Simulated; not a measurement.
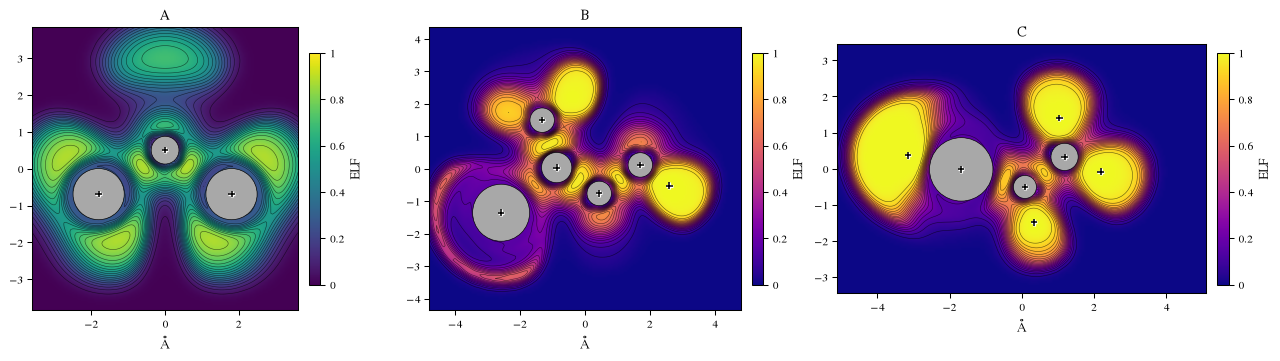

The ELF of 3 systems, each on a plane through atoms (crosses mark nuclei in the plane; grey discs cover the cores).

Computed with an electronic-structure code, isolated molecule in a Gaussian basis; Kohn-Sham density functional theory, functional PBE0.

System 1: C₃H₈BZn (charge +1), the plane of atoms C2, C3 and H12. Geometry: r2SCAN-D4/def2-SVP.

```xyz
13

C     0.9177    1.1445   -2.2147
C     0.9320    1.5048    0.6245
C    -0.5971    1.3545    0.7367
B     1.4656    1.3909   -0.8098
Zn    3.6654    1.5584   -0.7962
H     1.3845    1.7231   -3.0262
H    -0.1759    1.2993   -2.2334
H     1.1016    0.0762   -2.4537
H     1.4584    0.7670    1.2646
H     1.2714    2.4787    1.0375
H    -0.9333    0.3733    0.3710
H    -0.9033    1.4439    1.7890
H    -1.1218    2.1349    0.1667
```

System 2: CH₄NZn (SMILES [CH2][NH][ZnH]) (doublet), the molecular plane. Geometry: PBE0-D3(BJ)/def2-SVP.

```yaml
atoms:
  - { symbol: C, position_ang: [-0.7187, 1.1326, 0.7836] }
  - { symbol: N, position_ang: [-0.0556, 0.2884, -0.0879] }
  - { symbol: Zn, position_ang: [1.7499, 0.1827, -0.3687] }
  - { symbol: H, position_ang: [-0.1386, 1.6543, 1.5492] }
  - { symbol: H, position_ang: [-0.6889, -0.2317, -0.6863] }
  - { symbol: H, position_ang: [3.2521, 0.0658, -0.6055] }
  - { symbol: H, position_ang: [-1.7873, 0.9841, 0.9613] }
```

System 3: CHI₃, the plane of atoms I3, C1 and I4. Geometry: r2SCAN-D4/def2-SVP; core potentials replace the inner electrons of I.

```xyz
5

C    -0.1109    0.2614   -0.3684
I    -1.7532    0.1477    1.0342
I     1.5943   -0.9273    0.2286
I    -0.7185   -0.0988   -2.4124
H     0.2299    1.3015   -0.3404
```

Which map belongs to which system?

Answer. Panel A is system 3, CHI₃: the plane holds C and I. C–I (2.16 Å): the ELF peaks at about 0.90 between the atoms, as expected for a shared electron pair. Panel B is system 1, C₃H₈BZn: the plane holds C, B, Zn and H. C–B (1.53 Å): the ELF peaks at about 0.95 between the atoms: a covalent bond. Panel C is system 2, CH₄NZn: the plane holds C, N, Zn and H. C–N (1.38 Å): the ELF peaks at about 0.90 between the atoms: a covalent bond.

Time and hardware: 3 timed runs behind this (inputs of 5 to 13 atoms) took 8.7 to 23 s of wall time each, on 1 to 2 threads of Arm Neoverse V1 or Arm Neoverse V2. Launch command of the longest: `dft run input.yaml --threads 1 --pin off --max-ram 2610MiB --events-out events.jsonl --progress --plain --runs-dir runs`. The hosts were shared, and the program was a development build.
